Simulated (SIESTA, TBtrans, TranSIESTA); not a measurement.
# Transport through 2 Pb atoms in a Pt chain, part 2 of 3

Which level of theory is enough for the transmission of 2 Pb atoms in a Pt chain? The current runs along the third cell vector; the first and last atoms are layers of the leads.

SIESTA 5.4.2, TranSIESTA 5.4.2 and TBtrans 5.4.2; PBE, numerical atomic orbitals (DZP), PseudoDojo norm-conserving files converted to PSML; other levels are named step by step (the session's first sound run).

So far. Step 2 (One principal layer of the lead): SIESTA lists orbital radii in bohr. The longest on the lead's atoms, 6.39 bohr, is 3.38 Å, so two such orbitals overlap up to 6.77 Å; the nearest atoms of layers two apart are 12.00 Å apart. The projectors of the pseudopotentials let the Hamiltonian reach a little farther than the overlap. Step 3 (The junction at zero bias, case PBE, DZP): The open region is not held to a fixed charge; it ends 0.011 electron over neutrality, which is small.

**4. T(E) at 0 V, case PBE, DZP**

This step: PBE, numerical atomic orbitals (DZP), PseudoDojo norm-conserving files converted to PSML; open system by non-equilibrium Green functions (TBtrans 5.4.2).

With the Hamiltonian fixed, the transmission follows on an energy grid along the real axis; no further self-consistency is needed.

TBT.fdf

```
TS.Voltage 0 eV
%block TBT.k
  1 0 0 0.0
  0 1 0 0.0
  0 0 1 0.0
%endblock TBT.k
%block TBT.Contour.line
  from -2.0125 eV to 2.0125 eV
  delta 0.025 eV
  method mid-rule
%endblock TBT.Contour.line
TBT.T.Bulk true
TBT.DOS.Gf true
TBT.T.Eig 3
TBT.Elecs.Eta 0.0001 eV
TBT.DOS.A true
TBT.Current.Orb true
%include DEV.fdf
```

Command:

```
$ OMP_NUM_THREADS=1 mpirun -n 2 tbtrans TBT.fdf > dzp.tbt0.out
```

The log of the run:

```text
[set-up: chosen lines alone; mixer, timer, moment and ruler lines and repeats of a warning are left out throughout]
                           *  WELCOME TO TBtrans  *
reinit: Reading from file TBT.fdf
reinit: System Label: DEV
tbt: Number of transport k-points = 1
tbt: Electronic temperature (reference)             =  300.0000 K
tbt: No applied bias
tbt:           >> Electrodes <<
tbt: >> Left
tbt:   Chemical shift                               =    0.000000 eV
tbt:   Electronic temperature                       =  300.000000 K
tbt:   Electrode self-energy imaginary Eta          =  0.1000E-03 eV
tbt: >> Right
tbt:   Chemical shift                               =    0.000000 eV
tbt:   Electronic temperature                       =  300.000000 K
tbt:   Electrode self-energy imaginary Eta          =  0.1000E-03 eV
ts:              >> TBtrans contour <<
 Left principal cell is perfect!
 Right principal cell is perfect!
Region (6): [A]-device
  [ 5 -- 10 ]
  [ 1 -- 4 ]
  [ 5 -- 7 ]
  [ 11 -- 14 ]
  [ 8 -- 10 ]
Region (4): [TRI] device region
tbt: [memory] sum of electrode and sparse: 1.170 MB
tbt: Estimated file size of DEV.TBT.nc: 5.292 MB
[...]
Currents (ensure entire Fermi function window):
Left -> Right, V [V] / I [A]:  0.00000     V /  0.00000     A
Left -> Right, V [V] / P [W]:  0.00000     V /  0.00000     W
```

Wall time 4.3 s (2 MPI ranks of Arm Neoverse V2, shared host); peak memory 0.19 GiB.

This step gave:

```
transmission at the Fermi level : 2.442
open channels of the lead       : 3.998
conductance                     : 2.439 G₀
thermopower                     : -5.914 μV/K
```

One spin. Transmission against energy, zero at the Fermi level:

| energy (eV) | transmission |
| --- | --- |
| -2.0000 | 0.932 |
| -1.7500 | 1.00 |
| -1.5000 | 1.03 |
| -1.2500 | 1.04 |
| -1.0000 | 1.07 |
| -0.7500 | 1.19 |
| -0.5000 | 1.44 |
| -0.2500 | 1.90 |
| 0.0000 | 2.44 |
| 0.2500 | 2.82 |
| 0.4250 | 2.90 |
| 0.5000 | 2.88 |
| 0.7500 | 0.900 |
| 1.0000 | 0.905 |
| 1.2500 | 0.911 |
| 1.5000 | 0.918 |
| 1.7500 | 0.927 |
| 2.0000 | 0.938 |

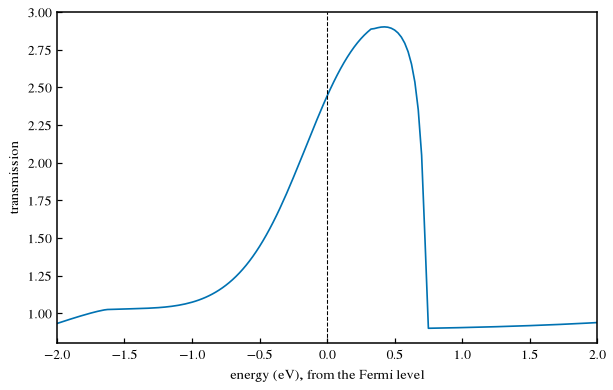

Transmission, plotted against energy.

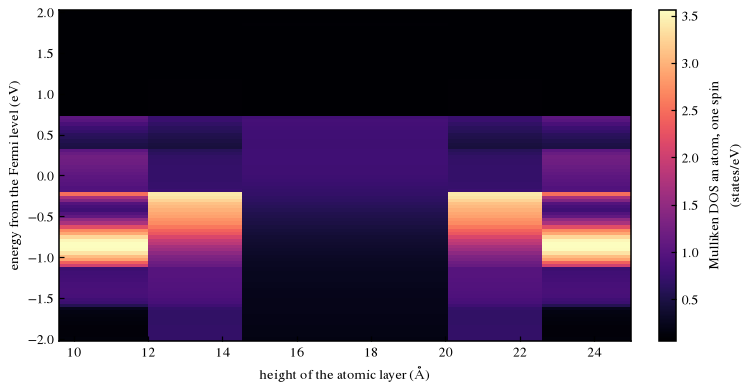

Mulliken DOS an atom, one spin over height of the atomic layer and energy from the Fermi level.

One spin. Open channels of the lead against energy, zero at the Fermi level:

| energy (eV) | open channels of the lead |
| --- | --- |
| -2.000 | 3.00 |
| -1.800 | 3.00 |
| -1.600 | 4.00 |
| -1.400 | 4.00 |
| -1.200 | 4.00 |
| -1.000 | 5.99 |
| -0.800 | 5.99 |
| -0.600 | 5.99 |
| -0.400 | 5.99 |
| -0.200 | 4.00 |
| 0.000 | 4.00 |
| 0.200 | 4.00 |
| 0.400 | 3.00 |
| 0.600 | 3.00 |
| 0.800 | 1.000 |
| 1.000 | 1.000 |
| 1.200 | 1.000 |
| 1.400 | 1.000 |
| 1.600 | 1.000 |
| 1.800 | 1.000 |
| 2.000 | 1.000 |

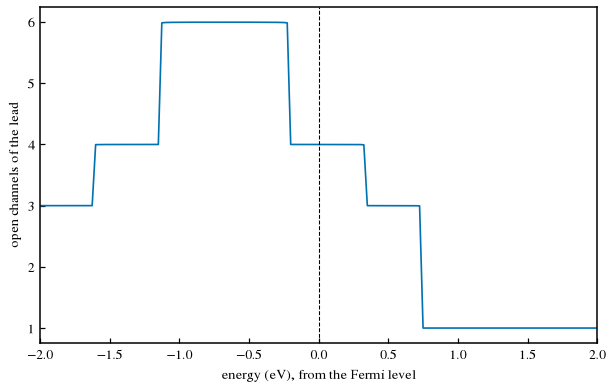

Open channels of the lead against energy.

One spin; device region. Table of density of states, device by energy, zero at the Fermi level; read off at these points:

| energy (eV) | density of states, device (states/eV) |
| --- | --- |
| -2.000 | 2.02 |
| -1.750 | 2.07 |
| -1.500 | 3.91 |
| -1.250 | 4.11 |
| -1.000 | 9.45 |
| -0.750 | 11.6 |
| -0.500 | 8.99 |
| -0.250 | 12.5 |
| 0.000 | 5.08 |
| 0.250 | 5.32 |
| 0.500 | 3.96 |
| 0.700 | 5.21 |
| 0.750 | 0.448 |
| 1.000 | 0.413 |
| 1.250 | 0.397 |
| 1.500 | 0.387 |
| 1.750 | 0.383 |
| 2.000 | 0.380 |

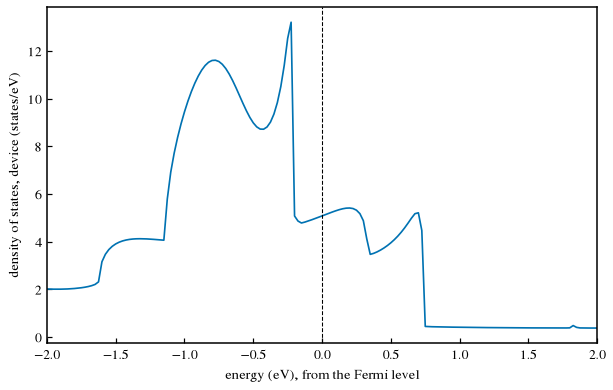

Density of states, device, plotted against energy.

Eigenchannel transmission against energy, zero at the Fermi level:

| energy (eV) | channel 1 | channel 2 | channel 3 |
| --- | --- | --- | --- |
| -2.0000 | 0.923 | 0.00454 | 0.00454 |
| -1.7500 | 0.983 | 0.00899 | 0.00899 |
| -1.5000 | 0.994 | 0.0173 | 0.0173 |
| -1.2500 | 0.970 | 0.0334 | 0.0334 |
| -1.0000 | 0.941 | 0.0660 | 0.0660 |
| -0.7500 | 0.918 | 0.133 | 0.133 |
| -0.5000 | 0.906 | 0.268 | 0.268 |
| -0.2500 | 0.904 | 0.498 | 0.498 |
| 0.0000 | 0.906 | 0.768 | 0.768 |
| 0.2500 | 0.954 | 0.954 | 0.915 |
| 0.5000 | 0.991 | 0.991 | 0.899 |
| 0.7500 | 0.900 | 1.5e-6 | 1.5e-6 |
| 1.0000 | 0.905 | 1.2e-9 | 1.2e-9 |
| 1.2500 | 0.911 | 2.4e-10 | 2.4e-10 |
| 1.5000 | 0.918 | 1.7e-10 | 1.7e-10 |
| 1.7500 | 0.927 | 1.1e-9 | 1.1e-9 |
| 2.0000 | 0.938 | 1.5e-10 | 1.5e-10 |

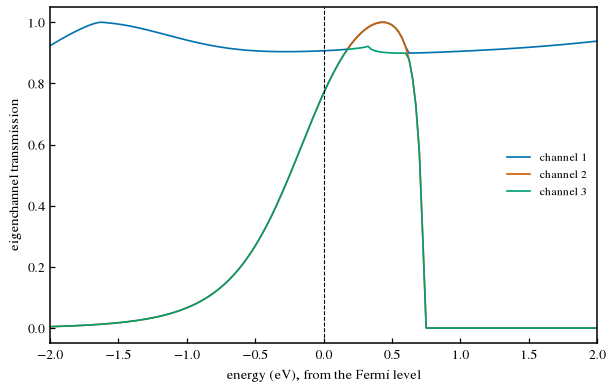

Eigenchannel transmission, plotted against energy.

The conductance is 2.44 G0. The largest eigenchannels at the Fermi level pass 0.91, 0.77 and 0.77. By hand: With G0 = 2e²/h = 77.48 µS, G = 2.44 × 77.48 µS = 189 µS, a resistance of 5.29 kΩ. Mott's formula S = −(π²k²T/3e) d ln T/dE has the factor 7.33 µV/K × eV at 300 K; T(−0.05 eV) = 2.339 and T(+0.05 eV) = 2.538 give a slope of 0.814 per eV and S ≈ -5.97 µV/K, against -5.91 from the full integral. The shot noise follows from the channels: F = ΣT(1 − T)/ΣT = 0.442 / 2.44 = 0.18.

**5. Self-consistent junction, 0 V, case basis TZP**

This step: PBE, numerical atomic orbitals (TZP), PseudoDojo norm-conserving files converted to PSML; open system by non-equilibrium Green functions (TranSIESTA 5.4.2).

Changed here: basis TZP. A smaller basis is cheaper as a rule and a larger one more complete; the conductance shows what that is worth. The electrode was run again at this level first.

DEV.fdf

```
SystemLabel DEV
NumberOfAtoms 14
NumberOfSpecies 2
%block ChemicalSpeciesLabel
  1 78 Pt
  2 82 Pb
%endblock ChemicalSpeciesLabel
LatticeConstant 1.0 Ang
%block LatticeVectors
  9.000000 0.000000 0.000000
  0.000000 9.000000 0.000000
  0.000000 0.000000 34.591000
%endblock LatticeVectors
AtomicCoordinatesFormat Ang
%block AtomicCoordinatesAndAtomicSpecies
  4.500000 4.500000 1.200000 1
  4.500000 4.500000 3.600000 1
  4.500000 4.500000 6.000000 1
  4.500000 4.500000 8.400000 1
  4.500000 4.500000 10.800000 1
  4.500000 4.500000 13.200000 1
  4.500000 4.500000 15.845500 2
  4.500000 4.500000 18.745500 2
  4.500000 4.500000 21.391000 1
  4.500000 4.500000 23.791000 1
  4.500000 4.500000 26.191000 1
  4.500000 4.500000 28.591000 1
  4.500000 4.500000 30.991000 1
  4.500000 4.500000 33.391000 1
%endblock AtomicCoordinatesAndAtomicSpecies
XC.Functional GGA
XC.Authors PBE
PAO.BasisSize TZP
PAO.EnergyShift 0.01 Ry
PAO.SplitNorm 0.15
Mesh.Cutoff 300 Ry
ElectronicTemperature 300 K
Spin non-polarized
MaxSCFIterations 200
SCF.MustConverge true
SCF.DM.Tolerance 0.002
SCF.H.Tolerance 0.03 eV
TS.SCF.DM.Tolerance 0.0001
TS.SCF.H.Tolerance 2.205e-04 Ry
SCF.Mixer.Method Pulay
SCF.Mixer.Weight 0.1
SCF.Mixer.History 10
WriteMullikenPop 1
%block kgrid.MonkhorstPack
  1 0 0 0.0
  0 1 0 0.0
  0 0 5 0.0
%endblock kgrid.MonkhorstPack
%block TS.Elecs
  Left
  Right
%endblock TS.Elecs
%block TS.Elec.Left
  HS ELEC.TSHS
  chemical-potential Left
  semi-inf-direction -A3
  electrode-position 1
  bulk true
  Eta 0.0001 eV
  Out-of-core true
  tbt.Out-of-core false
%endblock TS.Elec.Left
%block TS.Elec.Right
  HS ELEC.TSHS
  chemical-potential Right
  semi-inf-direction +A3
  electrode-position end -1
  bulk true
  Eta 0.0001 eV
  Out-of-core true
  tbt.Out-of-core false
%endblock TS.Elec.Right
%block TS.ChemPots
  Left
  Right
%endblock TS.ChemPots
%block TS.ChemPot.Left
  mu V/2
  contour.eq
    begin
      C-Left
      T-Left
    end
%endblock TS.ChemPot.Left
%block TS.Contour.C-Left
  part circle
  from -120.0 eV + V/2 to -10 kT + V/2
  points 40
  method g-legendre
%endblock TS.Contour.C-Left
%block TS.Contour.T-Left
  part tail
  from prev to inf
  points 10
  method g-fermi
%endblock TS.Contour.T-Left
%block TS.ChemPot.Right
  mu -V/2
  contour.eq
    begin
      C-Right
      T-Right
    end
%endblock TS.ChemPot.Right
%block TS.Contour.C-Right
  part circle
  from -120.0 eV - V/2 to -10 kT - V/2
  points 40
  method g-legendre
%endblock TS.Contour.C-Right
%block TS.Contour.T-Right
  part tail
  from prev to inf
  points 10
  method g-fermi
%endblock TS.Contour.T-Right
TS.Elecs.Neglect.Principal true
TS.Contours.Eq.Pole 2.5 eV
%block TS.Contours.nEq
  neq
%endblock TS.Contours.nEq
%block TS.Contour.nEq.neq
  part line
  from -|V|/2 - 5 kT to |V|/2 + 5 kT
  delta 0.02 eV
  method mid-rule
%endblock TS.Contour.nEq.neq
SaveElectrostaticPotential true
DM.UseSaveDM true
SolutionMethod transiesta
TS.Voltage 0 eV
TS.SCF.dQ.Converge false
TS.Contours.nEq.Eta 0.005 eV
```

Command:

```
$ OMP_NUM_THREADS=1 mpirun -n 2 siesta DEV.fdf > tzp.scf0.out
```

The log of the run:

```text
[...]
initatomlists: Number of atoms, orbitals, and projectors:     14   344   420
siesta: k-grid: Number of k-points = 3
ts: Voltage                                         =    0.0000 Volts
Attempting to read DM, EDM from TSDE file... Failed...
Attempting to read DM from file... Failed...
InitMesh: MESH = 96 x 96 x 384 = 3538944
[...]
iscf     Eharris(eV)        E_KS(eV)     FreeEng(eV)     dDmax    Ef(eV) dHmax(eV)
[...]
ts-scf:    8   -56277.374961   -56277.404644   -56277.404644  0.001767 -5.166919  0.006226
[...]
ts-q:    99.227    71.299     0.733    71.300     0.733  0.881E-02
ts-scf:   11   -56277.408833   -56277.408095   -56277.408095  0.000060 -5.166919  0.000814
[...]
SCF Convergence by DM+H criterion
max |DM_out - DM_in|         :     0.0000599010
max |H_out - H_in|      (eV) :     0.0008135991
     Q(TS) - Q(dev)          :     0.0088058779
SCF cycle converged after 11 iterations
Total charge                  [Q]  :    244.00881
Excess charge                [dQ]  :  8.80588E-03
siesta:         Total =  -46413.344954
siesta:         Fermi =      -5.166919
dhscf: Vacuum level (max, mean) =    0.142915   -0.136025 eV
Job completed
```

Wall time 56 s (2 MPI ranks); peak memory 0.94 GiB.

The open region is not held to a fixed charge; it ends 0.0088 electron over neutrality, which is small. The largest force on an atom between the electrode layers and over 3 Å from them is 1.3 eV/Å, so this geometry lies well off its minimum at this level.

**6. T(E) at 0 V, case basis TZP**

This step: PBE, numerical atomic orbitals (TZP), PseudoDojo norm-conserving files converted to PSML; open system by non-equilibrium Green functions (TBtrans 5.4.2).

TBT.fdf is that of step 4.

Command:

```
$ OMP_NUM_THREADS=1 mpirun -n 2 tbtrans TBT.fdf > tzp.tbt0.out
```

The log of the run:

```text
[set-up: chosen lines alone; mixer, timer, moment and ruler lines and repeats of a warning are left out throughout]
                           *  WELCOME TO TBtrans  *
reinit: Reading from file TBT.fdf
reinit: System Label: DEV
tbt: Number of transport k-points = 1
tbt: Electronic temperature (reference)             =  300.0000 K
tbt: No applied bias
tbt:           >> Electrodes <<
tbt: >> Left
tbt:   Chemical shift                               =    0.000000 eV
tbt:   Electronic temperature                       =  300.000000 K
[...]
tbt:   Chemical shift                               =    0.000000 eV
tbt:   Electronic temperature                       =  300.000000 K
tbt:   Electrode self-energy imaginary Eta          =  0.1000E-03 eV
ts:              >> TBtrans contour <<
 Left principal cell is perfect!
 Right principal cell is perfect!
Region (6): [A]-device
  [ 5 -- 10 ]
  [ 1 -- 4 ]
  [ 5 -- 7 ]
  [ 11 -- 14 ]
  [ 8 -- 10 ]
Region (4): [TRI] device region
tbt: [memory] sum of electrode and sparse: 1.990 MB
tbt: Estimated file size of DEV.TBT.nc: 8.585 MB
[...]
Currents (ensure entire Fermi function window):
Left -> Right, V [V] / I [A]:  0.00000     V /  0.00000     A
Left -> Right, V [V] / P [W]:  0.00000     V /  0.00000     W
```

Elapsed: 8.4 s, on 2 MPI ranks; peak memory 0.19 GiB.

One spin. Table of transmission by energy, zero at the Fermi level:

| energy (eV) | transmission |
| --- | --- |
| -2.0000 | 0.929 |
| -1.7500 | 0.999 |
| -1.5000 | 1.03 |
| -1.2500 | 1.04 |
| -1.0000 | 1.08 |
| -0.7500 | 1.19 |
| -0.5000 | 1.45 |
| -0.2500 | 1.91 |
| 0.0000 | 2.45 |
| 0.2500 | 2.83 |
| 0.4250 | 2.91 |
| 0.5000 | 2.89 |
| 0.7500 | 0.909 |
| 1.0000 | 0.913 |
| 1.2500 | 0.919 |
| 1.5000 | 0.925 |
| 1.7500 | 0.933 |
| 2.0000 | 0.943 |

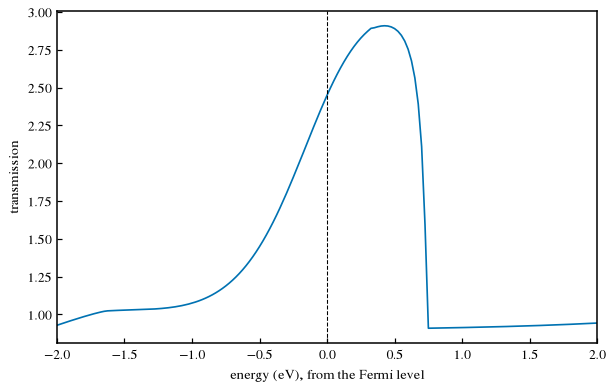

Transmission, plotted against energy.

The conductance is 2.45 G0, within 0.5 % of that of the case PBE, DZP. The largest eigenchannels at the Fermi level pass 0.91, 0.77 and 0.77.

**7. Self-consistent junction, 0 V, case basis SZ**

This step: PBE, numerical atomic orbitals (SZ), PseudoDojo norm-conserving files converted to PSML; open system by non-equilibrium Green functions (TranSIESTA 5.4.2).

Changed here: basis SZ. A smaller basis is cheaper as a rule and a larger one more complete; the conductance shows what that is worth. The electrode was run again at this level first.

Edit DEV.fdf of step 5 so:

```diff
@@ -32,3 +32,3 @@
 XC.Authors PBE
-PAO.BasisSize TZP
+PAO.BasisSize SZ
 PAO.EnergyShift 0.01 Ry
```

Command:

```
$ OMP_NUM_THREADS=1 mpirun -n 2 siesta DEV.fdf > sz.scf0.out
```

The log of the run:

```text
[...]
initatomlists: Number of atoms, orbitals, and projectors:     14   138   420
siesta: k-grid: Number of k-points = 3
ts: Voltage                                         =    0.0000 Volts
Attempting to read DM, EDM from TSDE file... Failed...
Attempting to read DM from file... Failed...
InitMesh: MESH = 96 x 96 x 384 = 3538944
[...]
iscf     Eharris(eV)        E_KS(eV)     FreeEng(eV)     dDmax    Ef(eV) dHmax(eV)
[...]
ts-scf:    9   -56491.081092   -56491.074872   -56491.074872  0.000420 -2.782907  0.011735
[...]
ts-q:    99.724    71.662     0.313    71.662     0.313 -0.588E-03
ts-scf:   12   -56491.070747   -56491.071242   -56491.071242  0.000034 -2.782907  0.000613
[...]
SCF Convergence by DM+H criterion
max |DM_out - DM_in|         :     0.0000343846
max |H_out - H_in|      (eV) :     0.0006134090
     Q(TS) - Q(dev)          :    -0.0005882640
SCF cycle converged after 12 iterations
Total charge                  [Q]  :    243.99941
Excess charge                [dQ]  : -5.88264E-04
siesta:         Total =  -46386.762350
siesta:         Fermi =      -2.782907
dhscf: Vacuum level (max, mean) =    0.438046    0.221907 eV
Job completed
```

Run time: 34 s. Hardware: 2 MPI ranks; peak memory 0.8 GiB.

The open region is not held to a fixed charge; it ends 5.9e-4 electron under neutrality, which is small. The largest force on an atom between the electrode layers and over 3 Å from them is 1.1 eV/Å, so this geometry lies well off its minimum at this level.

**8. Transmission at zero bias, case basis SZ**

This step: PBE, numerical atomic orbitals (SZ), PseudoDojo norm-conserving files converted to PSML; open system by non-equilibrium Green functions (TBtrans 5.4.2).

TBT.fdf is that of step 6.

Command:

```
$ OMP_NUM_THREADS=1 mpirun -n 2 tbtrans TBT.fdf > sz.tbt0.out
```

The log of the run:

```text
[set-up: chosen lines alone; mixer, timer, moment and ruler lines and repeats of a warning are left out throughout]
                           *  WELCOME TO TBtrans  *
reinit: Reading from file TBT.fdf
reinit: System Label: DEV
tbt: Number of transport k-points = 1
tbt: Electronic temperature (reference)             =  300.0000 K
tbt: No applied bias
tbt:           >> Electrodes <<
tbt: >> Left
tbt:   Chemical shift                               =    0.000000 eV
tbt:   Electronic temperature                       =  300.000000 K
[...]
tbt:   Electronic temperature                       =  300.000000 K
tbt:   Electrode self-energy imaginary Eta          =  0.1000E-03 eV
ts:              >> TBtrans contour <<
 Left principal cell is perfect!
 Right principal cell is perfect!
Region (6): [A]-device
  [ 5 -- 10 ]
  [ 1 -- 4 ]
  [ 5 -- 7 ]
  [ 11 -- 14 ]
  [ 8 -- 10 ]
Region (4): [TRI] device region
tbt: [memory] sum of electrode and sparse: 317.703 kB
tbt: Estimated file size of DEV.TBT.nc: 1.453 MB
[...]
Currents (ensure entire Fermi function window):
Left -> Right, V [V] / I [A]:  0.00000     V /  0.00000     A
Left -> Right, V [V] / P [W]:  0.00000     V /  0.00000     W
```

Run time: 1.3 s. Hardware: 2 MPI ranks; peak memory 0.2 GiB.

One spin. Table of transmission by energy, zero at the Fermi level:

| energy (eV) | transmission |
| --- | --- |
| -2.000 | 1.02 |
| -1.800 | 1.03 |
| -1.600 | 1.04 |
| -1.400 | 1.05 |
| -1.200 | 1.09 |
| -1.000 | 1.19 |
| -0.800 | 1.37 |
| -0.600 | 1.65 |
| -0.400 | 2.02 |
| -0.200 | 2.40 |
| 0.000 | 2.68 |
| 0.200 | 2.85 |
| 0.400 | 2.94 |
| 0.525 | 2.95 |
| 0.600 | 2.94 |
| 0.800 | 0.974 |
| 1.000 | 0.984 |
| 1.200 | 0.992 |
| 1.400 | 0.998 |
| 1.600 | 1.000 |
| 1.800 | 0.998 |
| 2.000 | 0.993 |

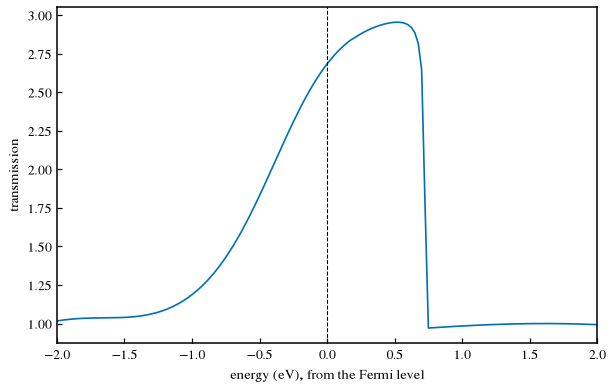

Transmission against energy.

The conductance is 2.68 G0, 9.9 % over that of the case PBE, DZP. The largest eigenchannels at the Fermi level pass 0.92, 0.88 and 0.88.

**9. Self-consistent junction, 0 V, case two zetas on s and p semicore shells**

This step: PBE, numerical atomic orbitals (DZP), PseudoDojo norm-conserving files converted to PSML; open system by non-equilibrium Green functions (TranSIESTA 5.4.2).

Changed here: two zetas on s and p semicore shells. A second zeta on the semicore shells lowers the energy and can shift d bands. The electrode was run again at this level first.

Edit DEV.fdf of step 7 so:

```diff
@@ -32,3 +32,3 @@
 XC.Authors PBE
-PAO.BasisSize SZ
+PAO.BasisSize DZP
 PAO.EnergyShift 0.01 Ry
@@ -48,2 +48,13 @@
 WriteMullikenPop 1
+%block PAO.Basis
+Pt 4
+  n=5 0 2
+    0.0 0.0
+  n=6 0 2 P 1
+    0.0 0.0
+  n=5 1 2
+    0.0 0.0
+  n=5 2 2
+    0.0 0.0
+%endblock PAO.Basis
 %block kgrid.MonkhorstPack
```

Command:

```
$ OMP_NUM_THREADS=1 mpirun -n 2 siesta DEV.fdf > semicore.scf0.out
```

The log of the run:

```text
[...]
initatomlists: Number of atoms, orbitals, and projectors:     14   312   420
siesta: k-grid: Number of k-points = 3
ts: Voltage                                         =    0.0000 Volts
Attempting to read DM, EDM from TSDE file... Failed...
Attempting to read DM from file... Failed...
InitMesh: MESH = 96 x 96 x 384 = 3538944
[...]
iscf     Eharris(eV)        E_KS(eV)     FreeEng(eV)     dDmax    Ef(eV) dHmax(eV)
[...]
ts-scf:    8   -56314.064072   -56314.111739   -56314.111739  0.001767 -5.174005  0.001922
[...]
ts-q:    99.206    71.284     0.749    71.284     0.749  0.940E-02
ts-scf:   11   -56314.122559   -56314.122188   -56314.122188  0.000044 -5.174005  0.000422
[...]
SCF Convergence by DM+H criterion
max |DM_out - DM_in|         :     0.0000443524
max |H_out - H_in|      (eV) :     0.0004215678
     Q(TS) - Q(dev)          :     0.0094013592
SCF cycle converged after 11 iterations
Total charge                  [Q]  :    244.00940
Excess charge                [dQ]  :  9.40136E-03
siesta:         Total =  -46413.683920
siesta:         Fermi =      -5.174005
dhscf: Vacuum level (max, mean) =    0.155624   -0.127343 eV
Job completed
```

It took 54 s on 2 MPI ranks; peak memory 0.85 GiB.

The open region is not held to a fixed charge; it ends 0.0094 electron over neutrality, which is small. The largest force on an atom between the electrode layers and over 3 Å from them is 1.3 eV/Å, so this geometry lies well off its minimum at this level.

(Part 2 of 3 ends here.)

[Logs are printed without paths, hosts, clocks, repeated set-up lines and the standing remarks that a program may print on its own settings, such as how far it seeks lower states.]

[Hosts, paths, dates, database ids (printed as entryN), source tags and the programs' standing remarks are cut or masked in the printed files.]

[The hand estimate by Mott's formula is printed only where it lies within 25 % of the full integral.]
